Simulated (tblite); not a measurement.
## Geometry relaxation of C14H24O14Si8

- system: C14H24O14Si8
- method: GFN2-xTB geometry optimisation, gas phase (tblite 0.8.0)

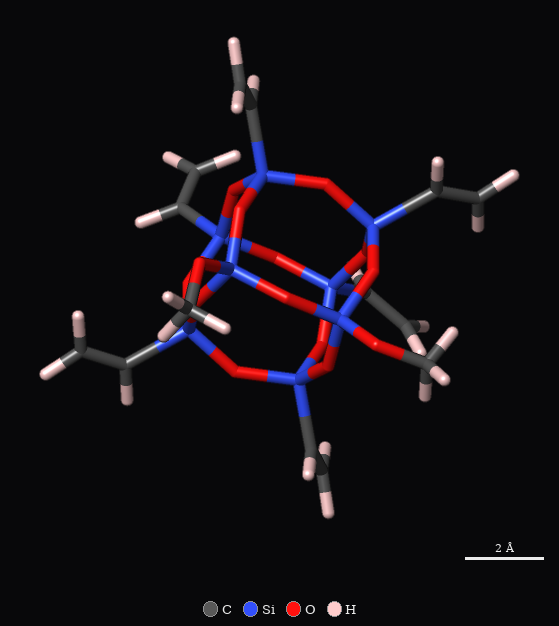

The starting structure (stick view, seen at a tilt). Bond lengths as drawn: C–C 1.34 to 1.35 Å, C–H 1.08 to 1.10 Å, C–O 1.42 Å, C–Si 1.86 to 1.87 Å and O–Si 1.63 to 1.66 Å.

The input
```
{"job": {"kind": "relax", "xc": "GFN2-xTB", "basis": "xTB"}, "charge": 0, "multiplicity": 1}
C     -1.426100    -2.986800    -4.133800
C     -2.003200    -2.034100    -3.382500
Si    -1.202400    -1.150300    -1.946300
O     -2.395900    -0.490300    -1.031000
Si    -2.737300     0.386700     0.320100
C     -4.586900     0.556600     0.438500
C     -5.405800     0.989200    -0.528600
O     -2.194000    -0.371000     1.666600
Si    -0.884100    -0.947900     2.468600
C     -1.475700    -1.694000     4.069600
C     -1.684500    -1.040100     5.216400
O     -0.140700    -2.123200     1.602400
Si     0.640100    -2.482000     0.210600
C      1.114300    -4.282600     0.254900
C      0.476000    -5.282600    -0.360600
O     -0.337600    -2.238000    -1.080700
O      2.022400    -1.603200     0.063700
Si     2.649200    -0.100900    -0.052400
O      4.304800    -0.244500    -0.152300
C      4.860100    -0.907600    -1.277300
O      2.120800     0.662200    -1.401100
Si     0.813000     1.237800    -2.204700
C      1.408500     1.987500    -3.795300
C      1.360100     1.405500    -5.013800
O     -0.230800     0.023300    -2.553900
O      0.059800     2.409400    -1.334900
Si    -0.715900     2.775400     0.058700
C     -1.187300     4.571800     0.002000
C     -0.552800     5.579800     0.613300
O     -2.092600     1.892400     0.197700
O      0.264900     2.525500     1.349900
Si     1.126600     1.433500     2.202800
O      1.836400     2.235600     3.475200
C      2.689900     1.506500     4.350400
O      0.160400     0.269800     2.817300
O      2.316300     0.781100     1.285000
H     -1.982200    -3.444300    -4.952200
H     -0.413200    -3.327500    -3.966000
H     -3.016000    -1.719800    -3.569100
H     -4.981900     0.272000     1.410300
H     -6.476200     1.049600    -0.347300
H     -5.038300     1.279800    -1.502100
H     -1.642500    -2.760000     3.999900
H     -1.514300     0.030500     5.314600
H     -2.032400    -1.567700     6.103100
H      1.987400    -4.475100     0.860300
H     -0.401700    -5.127900    -0.976100
H      0.834800    -6.306300    -0.261000
H      4.628700    -0.375700    -2.209600
H      5.947500    -0.922800    -1.162500
H      4.512100    -1.954400    -1.339800
H      1.820100     2.981000    -3.680300
H      0.958300     0.413400    -5.170200
H      1.734600     1.935200    -5.888400
H     -2.064700     4.762000    -0.602400
H      0.327700     5.424100     1.232500
H     -0.905300     6.594100     0.514800
H      3.050700     2.200700     5.119800
H      2.149700     0.692900     4.849200
H      3.561000     1.116600     3.814300
```

The first line tells a small driver script what to run in tblite; the rest is the geometry in Å.

Hardware: 4 CPU threads, shared host.

Launched with:
```bash
OMP_NUM_THREADS=4 python <driver script> task.json out
```

Output
```
step      E/eV     max force
  0   -3106.48978    1.535
  1   -3106.67879    1.251
  2   -3106.80261    0.624
  3   -3106.88228    0.450
  4   -3106.91766    0.276
  5   -3106.93232    0.253
  6   -3106.94635    0.213
  7   -3106.95892    0.260
  8   -3106.96974    0.219
  9   -3106.97716    0.172
 10   -3106.98218    0.124
 11   -3106.98582    0.101
 12   -3106.98901    0.093
 13   -3106.99062    0.069
 14   -3106.99346    0.078
 15   -3106.99463    0.078
 16   -3106.99718    0.140
 17   -3107.00017    0.117
 18   -3107.00150    0.061
 19   -3107.00294    0.077
 20   -3107.00435    0.095
 21   -3107.00602    0.096
 22   -3107.00773    0.068
 23   -3107.00944    0.062
 24   -3107.01105    0.095
 25   -3107.01254    0.074
 26   -3107.01378    0.057
 27   -3107.01465    0.054
 28   -3107.01533    0.048
 29   -3107.01610    0.048
 30   -3107.01725    0.065
 31   -3107.01891    0.083
 32   -3107.02079    0.075
 33   -3107.02242    0.071
 34   -3107.02375    0.069
 35   -3107.02508    0.061
 36   -3107.02665    0.053
 37   -3107.02793    0.050
 38   -3107.02878    0.045
 39   -3107.02954    0.039
 40   -3107.03029    0.047
 41   -3107.03091    0.048
 42   -3107.03140    0.038
 43   -3107.03194    0.044
 44   -3107.03279    0.055
 45   -3107.03419    0.081
 46   -3107.03560    0.067
 47   -3107.03659    0.050
 48   -3107.03736    0.054
 49   -3107.03824    0.060
 50   -3107.03928    0.054
 51   -3107.04020    0.055
 52   -3107.04077    0.038
 53   -3107.04111    0.037
 54   -3107.04142    0.031
 55   -3107.04185    0.038
 56   -3107.04226    0.040
 57   -3107.04278    0.036
 58   -3107.04330    0.038
 59   -3107.04375    0.030
 60   -3107.04412    0.027
 61   -3107.04448    0.031
 62   -3107.04490    0.047
 63   -3107.04536    0.043
 64   -3107.04578    0.036
 65   -3107.04610    0.025
 66   -3107.04637    0.028
 67   -3107.04668    0.035
 68   -3107.04702    0.033
 69   -3107.04734    0.029
 70   -3107.04764    0.028
 71   -3107.04799    0.028
 72   -3107.04842    0.038
 73   -3107.04885    0.033
 74   -3107.04918    0.026
 75   -3107.04941    0.019
```

Trajectory as extended XYZ (Å, eV, eV/Å), 2 of the 24 frames kept, from step=0 to step=75
```
60
Properties=species:S:1:pos:R:3:forces:R:3 step=0 energy=-3106.48978
C    -1.4261   -2.9868   -4.1338   -0.8040   0.6840   0.2910
C    -2.0032   -2.0341   -3.3825    0.6630  -0.7740  -0.4080
Si   -1.2024   -1.1503   -1.9463    0.3420   0.4550   0.6600
O    -2.3959   -0.4903   -1.0310    0.3920   0.0660   0.1970
Si   -2.7373    0.3867    0.3201    0.9910   0.0060  -0.4170
C    -4.5869    0.5566    0.4385   -0.5550   0.2050  -0.3720
C    -5.4058    0.9892   -0.5286    0.2440  -0.3390   0.8310
O    -2.1940   -0.3710    1.6666    0.2890   0.0230  -0.2220
Si   -0.8841   -0.9479    2.4686    0.2480   0.6560  -0.6890
C    -1.4757   -1.6940    4.0696   -0.0310   0.3340   0.5640
C    -1.6845   -1.0401    5.2164    0.0390  -0.3900  -0.3430
O    -0.1407   -2.1232    1.6024   -0.0030   0.3170  -0.1000
Si    0.6401   -2.4820    0.2106   -0.3070   0.8650  -0.2760
C     1.1143   -4.2826    0.2549   -0.3960  -0.4390  -0.3500
C     0.4760   -5.2826   -0.3606    0.5270   0.1740   0.3890
O    -0.3376   -2.2380   -1.0807    0.1040   0.3110   0.2070
O     2.0224   -1.6032    0.0637   -0.3620   0.1430   0.0010
Si    2.6492   -0.1009   -0.0524    0.4390   0.3350   0.3040
O     4.3048   -0.2445   -0.1523   -1.3810  -0.0760  -0.2750
C     4.8601   -0.9076   -1.2773    0.2340  -0.1910  -0.0260
O     2.1208    0.6622   -1.4011   -0.2250  -0.2010   0.3170
Si    0.8130    1.2378   -2.2047   -0.4730  -0.4700   0.8280
C     1.4085    1.9875   -3.7953   -0.0420  -0.6150  -1.4060
C     1.3601    1.4055   -5.0138    0.2340   0.8960   1.0450
O    -0.2308    0.0233   -2.5539    0.0660   0.0020   0.3900
O     0.0598    2.4094   -1.3349    0.0870  -0.4010   0.0650
Si   -0.7159    2.7754    0.0587    0.3590  -0.9220   0.3200
C    -1.1873    4.5718    0.0020    0.3580   0.6580   0.3690
C    -0.5528    5.5798    0.6133   -0.3040  -0.6120  -0.3010
O    -2.0926    1.8924    0.1977    0.3450  -0.2530  -0.0190
O     0.2649    2.5255    1.3499    0.2010  -0.4570   0.1310
Si    1.1266    1.4335    2.2028    0.1420   0.5280   0.0980
O     1.8364    2.2356    3.4752   -0.3800  -1.0270  -0.8920
C     2.6899    1.5065    4.3504    0.0870   0.3310   0.2340
O     0.1604    0.2698    2.8173   -0.0200  -0.1040  -0.4170
O     2.3163    0.7811    1.2850   -0.1090  -0.3280  -0.3740
H    -1.9822   -3.4443   -4.9522    0.2880   0.0600   0.2240
H    -0.4132   -3.3275   -3.9660   -0.2480   0.1140   0.0180
H    -3.0160   -1.7198   -3.5691   -0.1350  -0.1570  -0.2750
H    -4.9819    0.2720    1.4103   -0.2270   0.1010  -0.2450
H    -6.4762    1.0496   -0.3473    0.2430   0.0530  -0.1950
H    -5.0383    1.2798   -1.5021   -0.0660  -0.0640   0.1970
H    -1.6425   -2.7600    3.9999   -0.1170  -0.0280   0.3090
H    -1.5143    0.0305    5.3146   -0.0490  -0.4430  -0.1050
H    -2.0324   -1.5677    6.1031    0.0890   0.2260  -0.2020
H     1.9874   -4.4751    0.8603    0.0380  -0.3250  -0.0270
H    -0.4017   -5.1279   -0.9761    0.2440   0.0640   0.1780
H     0.8348   -6.3063   -0.2610   -0.1840   0.2450  -0.0890
H     4.6287   -0.3757   -2.2096   -0.1430  -0.1610   0.2430
H     5.9475   -0.9228   -1.1625   -0.0730   0.0910   0.1740
H     4.5121   -1.9544   -1.3398   -0.0270   0.4760  -0.0040
H     1.8201    2.9810   -3.6803    0.0430   0.0020  -0.2910
H     0.9583    0.4134   -5.1702    0.0530   0.2500   0.1370
H     1.7346    1.9352   -5.8884   -0.1250  -0.2340   0.2000
H    -2.0647    4.7620   -0.6024    0.0250   0.2920   0.0590
H     0.3277    5.4241    1.2325   -0.3540  -0.0530  -0.2530
H    -0.9053    6.5941    0.5148    0.0450   0.0570   0.0360
H     3.0507    2.2007    5.1198   -0.1580   0.0200  -0.1730
H     2.1497    0.6929    4.8492    0.0830   0.0910  -0.2520
H     3.5610    1.1166    3.8143   -0.2440  -0.0630  -0.0160
60
Properties=species:S:1:pos:R:3:forces:R:3 step=75 energy=-3107.04941
C    -1.5349   -3.0129   -4.0983   -0.0020  -0.0060   0.0050
C    -2.0724   -2.0208   -3.4054   -0.0060   0.0080   0.0120
Si   -1.2506   -1.1521   -1.9571    0.0040   0.0060   0.0020
O    -2.4193   -0.4882   -1.0530    0.0160   0.0020   0.0110
Si   -2.7073    0.3620    0.2968    0.0100   0.0010   0.0030
C    -4.5599    0.6043    0.4745    0.0010  -0.0160   0.0010
C    -5.3668    0.9871   -0.5026   -0.0050  -0.0090  -0.0120
O    -2.1950   -0.4410    1.6071    0.0090  -0.0010  -0.0080
Si   -0.8867   -0.9883    2.3896   -0.0070  -0.0030   0.0000
C    -1.4255   -1.7152    4.0350    0.0060   0.0000  -0.0050
C    -1.5325   -1.0157    5.1544    0.0080   0.0000   0.0040
O    -0.1736   -2.1650    1.5344    0.0000  -0.0060   0.0160
Si    0.5777   -2.5068    0.1411   -0.0020   0.0020   0.0100
C     1.0604   -4.3202    0.1460    0.0050   0.0040  -0.0070
C     0.4369   -5.2663   -0.5390    0.0020  -0.0010  -0.0090
O    -0.4059   -2.2481   -1.1170    0.0080   0.0090   0.0000
O     1.9468   -1.6516    0.0123    0.0010   0.0010  -0.0050
Si    2.5928   -0.1702   -0.0538   -0.0080   0.0110   0.0010
O     4.1981   -0.2708   -0.0667   -0.0090  -0.0010  -0.0050
C     4.9982   -0.8458   -1.0702    0.0020   0.0050   0.0060
O     2.0711    0.5758   -1.3903   -0.0150   0.0040   0.0010
Si    0.7894    1.1695   -2.1844   -0.0060   0.0000  -0.0040
C     1.4040    1.9314   -3.7861    0.0080  -0.0030   0.0120
C     1.2697    1.3934   -4.9884   -0.0010   0.0000  -0.0010
O    -0.2616   -0.0088   -2.5415    0.0060  -0.0030  -0.0030
O     0.0759    2.3418   -1.3269    0.0050   0.0030  -0.0060
Si   -0.6666    2.7104    0.0658    0.0000  -0.0040  -0.0110
C    -1.1452    4.5233    0.0292   -0.0010  -0.0070  -0.0080
C    -0.5429    5.4653    0.7386    0.0060   0.0070   0.0120
O    -2.0116    1.8219    0.2131   -0.0050   0.0060   0.0000
O     0.3317    2.4844    1.3151   -0.0010   0.0070  -0.0060
Si    1.1322    1.3652    2.1390   -0.0140   0.0000   0.0020
O     1.7508    2.2101    3.3585    0.0060  -0.0060  -0.0070
C     2.6468    1.7462    4.3398   -0.0010   0.0000  -0.0030
O     0.1446    0.2171    2.7013    0.0020  -0.0150  -0.0070
O     2.3157    0.6780    1.2807    0.0010   0.0110   0.0070
H    -2.0419   -3.4780   -4.9303   -0.0010   0.0000   0.0030
H    -0.5617   -3.4041   -3.8543    0.0000   0.0100   0.0100
H    -3.0568   -1.6730   -3.6901    0.0040   0.0060  -0.0050
H    -4.9862    0.4281    1.4530   -0.0020   0.0070   0.0100
H    -6.4264    1.1308   -0.3579   -0.0100  -0.0060   0.0100
H    -4.9929    1.1682   -1.4954    0.0070   0.0090  -0.0130
H    -1.6613   -2.7711    4.0624   -0.0100   0.0070  -0.0060
H    -1.3024    0.0359    5.1743    0.0020   0.0010   0.0060
H    -1.8455   -1.4569    6.0885   -0.0050  -0.0080  -0.0050
H     1.9125   -4.5997    0.7523   -0.0100  -0.0090   0.0040
H    -0.4125   -5.0321   -1.1580    0.0000  -0.0060  -0.0030
H     0.7457   -6.3003   -0.5134   -0.0040  -0.0010   0.0050
H     4.8036   -0.3707   -2.0329   -0.0020  -0.0100   0.0070
H     6.0377   -0.6878   -0.7827    0.0070  -0.0080  -0.0070
H     4.7954   -1.9148   -1.1550   -0.0020   0.0150   0.0010
H     1.9059    2.8870   -3.7027    0.0030  -0.0060  -0.0170
H     0.7733    0.4471   -5.1228   -0.0060   0.0070   0.0070
H     1.6419    1.8727   -5.8813    0.0000  -0.0020   0.0020
H    -1.9636    4.8088   -0.6190    0.0030  -0.0040  -0.0100
H     0.2700    5.2206    1.3998    0.0070  -0.0020   0.0100
H    -0.8351    6.5034    0.6936   -0.0130   0.0000  -0.0050
H     2.9104    2.5996    4.9651    0.0050  -0.0060  -0.0030
H     2.1770    0.9723    4.9491    0.0030   0.0020  -0.0060
H     3.5422    1.3353    3.8724   -0.0010   0.0000   0.0080
```

Summary

| quantity | value |
| --- | --- |
| outcome | converged |
| total energy | −3107.0494 eV |
| HOMO | −10.81 eV |
| LUMO | −6.29 eV |
| point group | C1 |
| dipole moment | 1.75 D |
| wall time | 4.8 s (CPU time 7.9 s) |
| peak memory | 0.18 GiB |

Hardware used: 4 threads of Arm Neoverse V1. The machine was shared with other jobs.
